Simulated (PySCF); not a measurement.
# C$_{2}$H$_{4}$BCl: one change and its effect

System: C$_{2}$H$_{4}$BCl, SMILES BC(=C)Cl.
Method of run A: TDDFT HF/def2-SVPD, vertical, gas phase, core orbitals frozen in the response (PySCF 2.14.0).

The geometry comes from this level: PBE0-D3(BJ)/def2-SVP. Text and figures count atoms from 1; the logs count them from 0 in places.

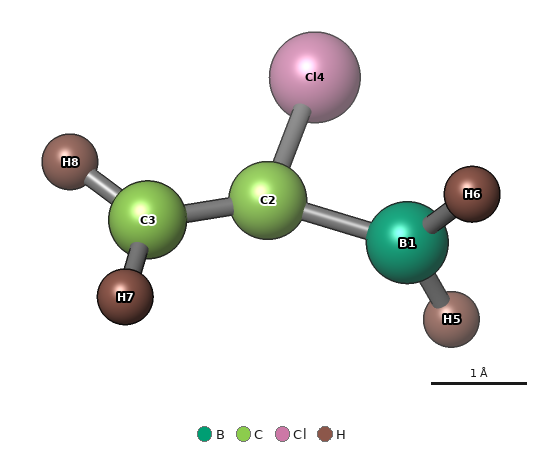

Fig. 1: The structure (ball-and-stick view, seen at a tilt; atoms are numbered from 1 in the order of the input). Bond lengths as drawn: B–C 1.54 Å, B–H 1.21 Å, C–C 1.32 Å, C–Cl 1.79 Å and C–H 1.09 Å.

### Input, run A
```
{"job": {"kind": "uv", "xc": "HF", "basis": "def2-SVPD", "ip": true}, "charge": 0, "multiplicity": 1}
B      2.038846     2.234492     0.995968
C      0.519875     2.246361     0.721809
C     -0.548994     1.546091     0.373890
Cl     0.445562     3.991667     1.093876
H      2.804842     2.484700     0.097799
H      2.438268     2.033875     2.116644
H     -0.435123     0.480299     0.159700
H     -1.542641     1.991652     0.291352
```

The first line tells a small driver script what to run in PySCF; the rest is the geometry in Å.

Command:
```bash
OMP_NUM_THREADS=1 python <driver script> task.json out
```

Hardware: 1 CPU thread, shared host.

### Output (run A)
```
final grid: 66864 points
cycle   1  E = -561.9191929453  dE =  5.187e-01  |g| = 3.927e-01  |ddm| = 3.407e+00
cycle   2  E = -561.9700585723  dE = -5.087e-02  |g| = 1.928e-01  |ddm| = 1.317e+00
cycle   3  E = -561.9802739347  dE = -1.022e-02  |g| = 5.917e-02  |ddm| = 6.114e-01
cycle   4  E = -561.9817235738  dE = -1.450e-03  |g| = 1.279e-02  |ddm| = 1.681e-01
cycle   5  E = -561.9817895048  dE = -6.593e-05  |g| = 3.952e-03  |ddm| = 4.416e-02
cycle   6  E = -561.9818027586  dE = -1.325e-05  |g| = 1.816e-03  |ddm| = 1.739e-02
cycle   7  E = -561.9818053343  dE = -2.576e-06  |g| = 4.467e-04  |ddm| = 1.015e-02
cycle   8  E = -561.9818055040  dE = -1.697e-07  |g| = 8.131e-05  |ddm| = 2.747e-03
cycle   9  E = -561.9818055081  dE = -4.107e-09  |g| = 1.801e-05  |ddm| = 4.458e-04
cycle  10  E = -561.9818055083  dE = -2.259e-10  |g| = 5.026e-06  |ddm| = 9.530e-05
converged SCF energy = -561.9818055083

Static polarisability (au): isotropic 52.944, principal 39.381 53.102 66.348

Singlet excitations
state   eV       nm        f      main configurations
  1   6.3182    196.2   0.00142   H->L 0.54, H->L+1 0.21, H->L+8 0.09
  2   7.1789    172.7   0.00070   H-2->L 0.19, H->L+8 0.16, H->L+4 0.13
  3   7.2509    171.0   0.49467   H->L+3 0.76, H->L+6 0.12
  4   7.7747    159.5   0.07702   H-1->L 0.35, H-1->L+1 0.22, H-3->L 0.08
  5   7.7787    159.4   0.01049   H->L 0.26, H-2->L 0.18, H-2->L+1 0.10
  6   8.0544    153.9   0.00223   H->L+1 0.41, H->L+2 0.35
  7   8.5408    145.2   0.00138   H-1->L+3 0.58, H-3->L+3 0.14, H-1->L+6 0.13
  8   8.6588    143.2   0.02173   H-3->L 0.27, H-3->L+1 0.19, H-1->L+1 0.09
  9   9.1935    134.9   0.03032   H->L+2 0.43, H->L+7 0.20, H->L+4 0.12
 10   9.5149    130.3   0.06862   H-1->L+4 0.20, H-1->L+8 0.14, H-1->L 0.11

Triplet excitations (Tamm-Dancoff, eV): 3.6182 5.8580 6.3686 6.5815
Vertical ionisation energy (delta-SCF) = 8.9486 eV
```

The input of run B differs as follows (lines with − go, lines with + come):
```diff
-"xc": "HF"
+"xc": "B3LYP"
```

Predict how the results change.

The total energies belong to different methods, so their difference says nothing on which is more stable or more accurate. The HOMO goes from −10.31 to −7.53 eV. The LUMO goes from 1.79 to −1.68 eV. The dipole moment goes from 1.60 to 1.27 D. The lowest excitation goes from 6.32 to 4.68 eV. The strongest computed line goes from 7.25 to 6.81 eV (the strongest in each run, whichever transition that is). The method changes from HF to B3LYP. The SCF takes 14 iterations against 10.

### Output (run B)
```
coarse grid: 7368 points
cycle   1  E = -563.3422506786  dE =  2.182e-01  |g| = 2.372e-01  |ddm| = 3.993e+00
cycle   2  E = -563.3371575076  dE =  5.093e-03  |g| = 2.800e-01  |ddm| = 8.009e-01
cycle   3  E = -563.3564160377  dE = -1.926e-02  |g| = 7.616e-02  |ddm| = 3.721e-01
cycle   4  E = -563.3580373318  dE = -1.621e-03  |g| = 2.043e-02  |ddm| = 1.283e-01
cycle   5  E = -563.3581346820  dE = -9.735e-05  |g| = 8.283e-03  |ddm| = 4.835e-02
cycle   6  E = -563.3581543406  dE = -1.966e-05  |g| = 1.369e-03  |ddm| = 1.466e-02
cycle   7  E = -563.3581548590  dE = -5.184e-07  |g| = 3.979e-04  |ddm| = 3.134e-03
final grid: 66864 points
cycle   8  E = -563.4259864213  dE = -1.598e-05  |g| = 3.107e-03  |ddm| = 4.669e-02
cycle   9  E = -563.4259838798  dE =  2.542e-06  |g| = 4.318e-03  |ddm| = 1.054e-02
cycle  10  E = -563.4259890415  dE = -5.162e-06  |g| = 4.320e-04  |ddm| = 7.021e-03
cycle  11  E = -563.4259890928  dE = -5.134e-08  |g| = 1.500e-04  |ddm| = 7.892e-04
cycle  12  E = -563.4259890975  dE = -4.660e-09  |g| = 7.186e-05  |ddm| = 2.596e-04
cycle  13  E = -563.4259890989  dE = -1.448e-09  |g| = 1.563e-05  |ddm| = 1.187e-04
cycle  14  E = -563.4259890990  dE = -6.344e-11  |g| = 2.954e-06  |ddm| = 3.607e-05
converged SCF energy = -563.4259890990

Static polarisability (au): isotropic 56.249, principal 41.250 59.213 68.283

Singlet excitations
state   eV       nm        f      main configurations
  1   4.6848    264.7   0.00087   H->L 0.99
  2   6.1796    200.6   0.00203   H-2->L 0.98
  3   6.3569    195.0   0.00007   H->L+2 0.92
  4   6.4243    193.0   0.09796   H-1->L 0.72, H->L+1 0.14
  5   6.8072    182.1   0.23439   H->L+1 0.71, H-1->L 0.18
  6   6.9705    177.9   0.04734   H-3->L 0.87
  7   7.0713    175.3   0.00138   H->L+3 0.92
  8   7.1649    173.0   0.00043   H-1->L+1 0.98
  9   7.7307    160.4   0.16440   H-2->L+1 0.90
 10   7.9294    156.4   0.00694   H-3->L+1 0.92

Triplet excitations (Tamm-Dancoff, eV): 4.2614 4.5277 5.5432 5.5974
Vertical ionisation energy (delta-SCF) = 9.9126 eV
Vertical electron affinity (delta-SCF) = -0.2981 eV
```

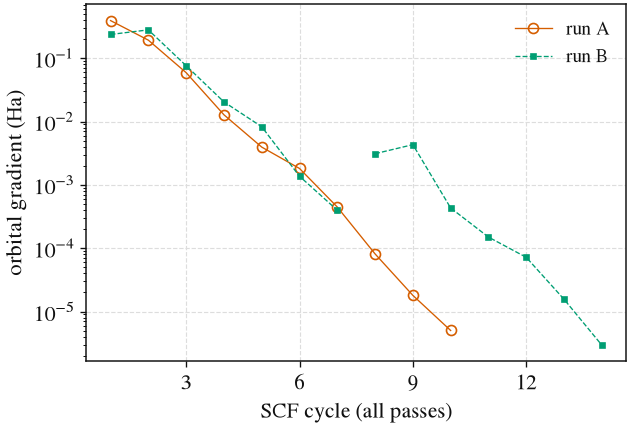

Fig. 2: Convergence of the two runs: orbital gradient against the SCF cycle. A break in a curve parts two SCF passes (coarse and final grid). Run A takes 10 cycles in all, and run B takes 14.

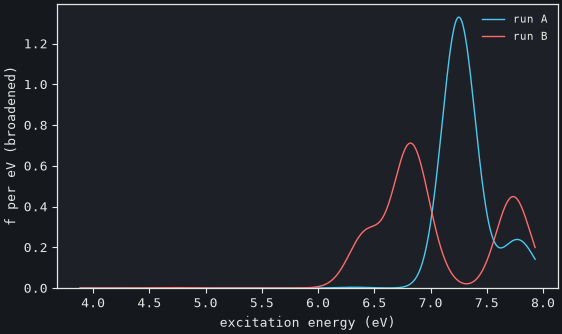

Fig. 3: Absorption of the two runs from their computed states, each broadened by a Gaussian of 0.35 eV full width; the range ends where the shorter list of states ends.

### The two runs side by side

```tsv
quantity	run A	run B
outcome	converged	converged
total energy (hartree)	−561.981806	−563.425989
HOMO (eV)	−10.31	−7.53
LUMO (eV)	1.79	−1.68
dipole moment (D)	1.60	1.27
lowest excitation (eV)	6.32	4.68
SCF iterations	10	14
strongest computed line (eV)	7.25	6.81
basis functions	119	119
wall time (shared host)	3.5 s	21 s
```

Hardware used for the timed runs behind this: one thread of Arm Neoverse V1. The machines were shared with other jobs.
